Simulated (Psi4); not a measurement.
**A workflow on AlSi2H5O (SMILES [SiH3][Al]1[O][SiH2]1)**

Aim: a series of 16 runs (PBE0-D4/def2-SVP, UPBE0-D4/def2-SVP) of AlH5OSi2 and its partners. 

The results are computed with Psi4 1.11.

## Step 1: The molecule

The species is AlSi2H5O (9 atoms), meant as a singlet with charge 0. SMILES: `[SiH3][Al]1[O][SiH2]1`. The shape is that of a PBE0-D4/def2-TZVP optimisation.

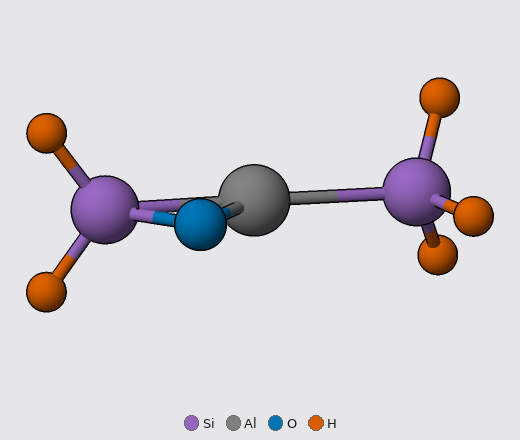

Viewed from a chosen angle; silicon purple, aluminium grey, oxygen blue, hydrogen orange.

## Step 2: The energy at PBE0-D4/def2-SVP (density fitting) (run 1)

Input file calc.dat:

```
memory 1.6 GB

molecule geom {
  0 1
  Si    -0.652900     1.717100    -1.334700
  Al    -0.124900    -0.148900     0.162800
  O      1.392700    -0.965300     0.434300
  Si     0.478600    -1.877700     1.520900
  H     -1.763800     1.326700    -2.244900
  H     -1.100100     2.886400    -0.529300
  H      0.526500     2.112800    -2.150200
  H      0.403300    -3.327600     1.187000
  H      0.929000    -1.770000     2.936900
  symmetry c1
}

set basis def2-SVP

e, wfn = energy("pbe0-d4", return_wfn=True)
```

On the command line:

```sh
$ psi4 -n 1 calc.dat calc.out
```

calc.out, shortened:

```text
[...]
  Running in c1 symmetry.
[...]
  Nuclear repulsion =  235.013438799962699
[...]
  Multiplicity = 1
[...]
  Nalpha       = 27
  Nbeta        = 27
[...]
    Number of basis functions: 93
[...]
   @DF-RKS iter   1:  -898.64639656081079   -3.25676e-01   7.99300e-03 DIIS/ADIIS
[...]
   @DF-RKS iter   9:  -898.90351651217532   -1.05224e-08   2.93638e-07 DIIS
[...]
    Orbital Energies [Eh]
    ---------------------
    Doubly Occupied:
       1A    -66.254972     2A    -66.246556     3A    -56.166345
       4A    -19.189908     5A     -5.345217     6A     -5.342686
       7A     -4.202276     8A     -3.683979     9A     -3.681882
      10A     -3.680960    11A     -3.679578    12A     -3.679331
      13A     -3.679207    14A     -2.737762    15A     -2.733131
      16A     -2.731506    17A     -0.967950    18A     -0.566795
      19A     -0.522618    20A     -0.428403    21A     -0.391920
      22A     -0.388137    23A     -0.374977    24A     -0.374365
      25A     -0.324479    26A     -0.311849    27A     -0.226716
[...]
  @DF-RKS Final Energy:  -898.90351651217532
   => Energetics <=
    Nuclear Repulsion Energy =            235.0134387999626995
    One-Electron Energy =               -1714.1971614699648399
    Two-Electron Energy =                 633.5905749831621279
    DFT Exchange-Correlation Energy =     -53.3045471106436892
    Empirical Dispersion Energy =          -0.0058217146914657
    VV10 Nonlocal Energy =                  0.0000000000000000
    Total Energy =                       -898.9035165121753153
[...]
 Multipole Moments:
 ------------------------------------------------------------------------------------
     Multipole            Electronic (a.u.)      Nuclear  (a.u.)        Total (a.u.)
 ------------------------------------------------------------------------------------
 L = 1.  Multiply by 2.5417464519 to convert [e a0] to [Debye]
 Dipole X            :          0.6969537           -1.3003205           -0.6033668
 Dipole Y            :         -1.7144409            2.1133963            0.3989554
 Dipole Z            :          1.2959809           -1.4718916           -0.1759107
 Magnitude           :                                                    0.7444202
[...]
```

It took 17 s on 1 thread of AMD EPYC 7R43 (Zen 3), shared host; peak memory 0.61 GiB.

## Step 3: The distorted shape: a single-point energy at PBE0-D4/def2-SVP (density fitting) (run 2)

Input file run.py:

```python
import psi4

psi4.set_memory(1600000000)
psi4.set_num_threads(1)
psi4.core.set_output_file('psi4.out', False)

mol = psi4.geometry("""
Si    -1.08412454     2.71587281    -2.09770371
Al    -0.23602679    -0.28138022     0.30764741
O      2.63182157    -1.82415263     0.82070806
Si     0.90442292    -3.54833874     2.87408446
H     -3.18342129     1.97812373    -3.81773243
H     -1.92921006     4.92552957    -0.57571829
H      1.14461845     3.46363744    -3.63877537
H      0.76212655    -6.28825265     2.24310491
H      1.75555557    -3.34481524     5.54993666
units au
symmetry c1
""")

psi4.set_options(dict(basis='def2-SVP', reference='rks'))

e = psi4.energy("PBE0-D4", molecule=mol)
print('E =', round(e, 9))
```

On the command line:

```sh
$ python run.py
```

psi4.out, shortened:

```text
[...]
  Running in c1 symmetry.
[...]
  Nuclear repulsion =  246.749899464444042
[...]
  Multiplicity = 1
[...]
  Nalpha       = 27
  Nbeta        = 27
[...]
    Number of basis functions: 93
[...]
   @DF-RKS iter   1:  -898.60926754547813   -1.06736e-01   8.02263e-03 ADIIS/DIIS
[...]
   @DF-RKS iter   9:  -898.87199394714162   -3.57917e-08   3.30274e-07 DIIS
[...]
    Orbital Energies [Eh]
    ---------------------
    Doubly Occupied:
       1A    -66.249469     2A    -66.234531     3A    -56.150167
       4A    -19.187366     5A     -5.339810     6A     -5.338097
       7A     -4.193607     8A     -3.678578     9A     -3.676396
      10A     -3.675633    11A     -3.674824    12A     -3.674271
      13A     -3.674075    14A     -2.728340    15A     -2.724131
      16A     -2.723052    17A     -0.965047    18A     -0.587359
      19A     -0.518870    20A     -0.427882    21A     -0.391792
      22A     -0.388715    23A     -0.381699    24A     -0.381080
      25A     -0.338175    26A     -0.308718    27A     -0.223421
[...]
  @DF-RKS Final Energy:  -898.87199394714162
   => Energetics <=
    Nuclear Repulsion Energy =            246.7498994644440415
    One-Electron Energy =               -1737.7243902952363896
    Two-Electron Energy =                 645.4710375452298194
    DFT Exchange-Correlation Energy =     -53.3623678818380469
    Empirical Dispersion Energy =          -0.0061727797410391
    VV10 Nonlocal Energy =                  0.0000000000000000
    Total Energy =                       -898.8719939471416183
[...]
 Multipole Moments:
 ------------------------------------------------------------------------------------
     Multipole            Electronic (a.u.)      Nuclear  (a.u.)        Total (a.u.)
 ------------------------------------------------------------------------------------
 L = 1.  Multiply by 2.5417464519 to convert [e a0] to [Debye]
 Dipole X            :          0.5232548           -1.1657745           -0.6425196
 Dipole Y            :         -1.0990141            1.6378972            0.5388830
 Dipole Z            :          0.8025130           -1.0902941           -0.2877810
 Magnitude           :                                                    0.8865914
[...]
```

The script printed:

```text
E = -898.871993947
```

It took 18 s on 1 thread of AMD EPYC 7R43 (Zen 3), shared host; peak memory 0.62 GiB.

Runs 3 to 7 aren't shown in full; the table further down has their settings and results.

## Step 4: The distorted shape: the energy at PBE0-D4/def2-SVP (density fitting) (run 8)

Input file alh5osi2.inp:

```
memory 1600 MB

molecule system {
  0 1
  Si    -1.075306     3.209920    -2.532716
  Al    -0.124900    -0.148900     0.162800
  O      1.392700    -0.965300     0.434300
  Si     0.478600    -1.877700     1.520900
  H     -2.186206     2.819520    -3.442916
  H     -1.522506     4.379220    -1.727316
  H      0.104094     3.605620    -3.348216
  H      0.403300    -3.327600     1.187000
  H      0.929000    -1.770000     2.936900
  units angstrom
  symmetry c1
}

set basis def2-SVP

energy('pbe0-d4')
```

On the command line:

```sh
$ psi4 alh5osi2.inp alh5osi2.out -n 1
```

alh5osi2.out, shortened:

```text
[...]
  Running in c1 symmetry.
[...]
  Nuclear repulsion =  201.059149240143057
[...]
  Multiplicity = 1
[...]
  Nalpha       = 27
  Nbeta        = 27
[...]
    Number of basis functions: 93
[...]
   @DF-RKS iter   1:  -898.50630027477973   -4.73549e-01   8.12515e-03 DIIS/ADIIS
[...]
   @DF-RKS iter  11:  -898.79810925272534   -2.26943e-07   4.46953e-07 DIIS
[...]
    Orbital Energies [Eh]
    ---------------------
    Doubly Occupied:
       1A    -66.274506     2A    -66.261353     3A    -56.186576
       4A    -19.203421     5A     -5.365037     6A     -5.353555
       7A     -4.218095     8A     -3.703706     9A     -3.701968
      10A     -3.700409    11A     -3.692093    12A     -3.689370
      13A     -3.689337    14A     -2.752120    15A     -2.749299
      16A     -2.747918    17A     -0.981284    18A     -0.548278
      19A     -0.537794    20A     -0.437856    21A     -0.403718
      22A     -0.401182    23A     -0.367273    24A     -0.365992
      25A     -0.324688    26A     -0.270725    27A     -0.207713
[...]
  @DF-RKS Final Energy:  -898.79810925272534
   => Energetics <=
    Nuclear Repulsion Energy =            201.0591492401430571
    One-Electron Energy =               -1645.7054991351888020
    Two-Electron Energy =                 599.0551764937549706
    DFT Exchange-Correlation Energy =     -53.2016841345792386
    Empirical Dispersion Energy =          -0.0052517168554685
    VV10 Nonlocal Energy =                  0.0000000000000000
    Total Energy =                       -898.7981092527253395
[...]
 Multipole Moments:
 ------------------------------------------------------------------------------------
     Multipole            Electronic (a.u.)      Nuclear  (a.u.)        Total (a.u.)
 ------------------------------------------------------------------------------------
 L = 1.  Multiply by 2.5417464519 to convert [e a0] to [Debye]
 Dipole X            :          1.5800432           -2.0178549           -0.4378118
 Dipole Y            :         -4.6700508            4.6492262           -0.0208245
 Dipole Z            :          3.6555503           -3.5069426            0.1486077
 Magnitude           :                                                    0.4628143
[...]
```

Run time: 18 s. Hardware: 1 thread of AMD EPYC 7R43 (Zen 3), shared host; peak memory 0.56 GiB.

Runs 9 to 15 aren't shown in full; the table further down has their settings and results.

[end of part 1 of 2]
